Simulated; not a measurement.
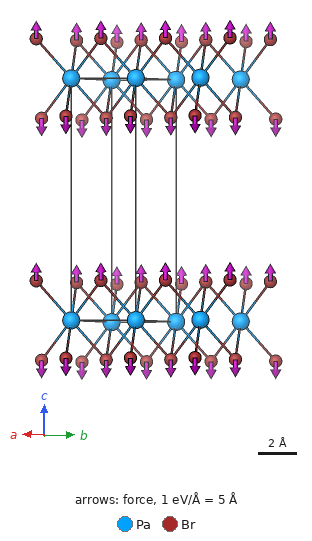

Starting geometry of a crystal of PaBr2 (built on the CdI2 type) with the computed forces as purple arrows. Style: ball-and-stick. Shown: the cell of the calculation, repeated 1 × 2 × 1 with one cell outlined, from a free direction.

Case: volume × 0.980.

Method: DFT PBEsol, scalar-relativistic, plane waves, PAW. (plane-wave cutoff 420 eV; k-point mesh 10 × 10 × 4; occupations gaussian; smearing width 0.05 eV; collinear spin; cell relaxed at fixed volume; force threshold 0.01 eV/Å; at most 40 steps)

Q: What follows when this structure is relaxed?

A: It isn't relaxed: the largest force vector, on Br atoms, is 0.19 eV/Å. The atoms end up moving mostly along the starting forces (cosine between the two patterns 1.00). Over 2 accepted moves (4 points after the start) the energy falls by 2.5 meV per atom. The largest force component goes from 0.19 to 0.0006 eV/Å. Pressure: 0.90 GPa at the start and 0.01 GPa at the end. The line search rejected the trial step at point 1 of the run. At 1 point the geometry stayed and the basis and grid were re-selected for the new cell (energy shift of less than 0.05 meV per atom at most each time). The largest moves relative to the cell, 0.041 Å, are those of Br atoms. Pa stays in place. The drawn cell changes at constant volume: a = b 3.466 → 3.489 Å (+0.7 %), c 12.864 → 12.697 Å (−1.3 %). Some distances before and after: Pa–Pa 3.466 → 3.489 Å, Br–Pa 2.886 → 2.905 Å. The space group stays P-3m1 (No. 164).

A run of the PBEsol fixed-volume relaxation behind this (3 atoms in its input) took 61 s of wall time on 4 threads of Arm Neoverse N1. Launch command: `dft run input.yaml --threads 4 --pin off --max-ram 4096MiB --backend cpu --events-out ev --progress --plain --runs-dir out`. The host was shared, and the program was a development build.
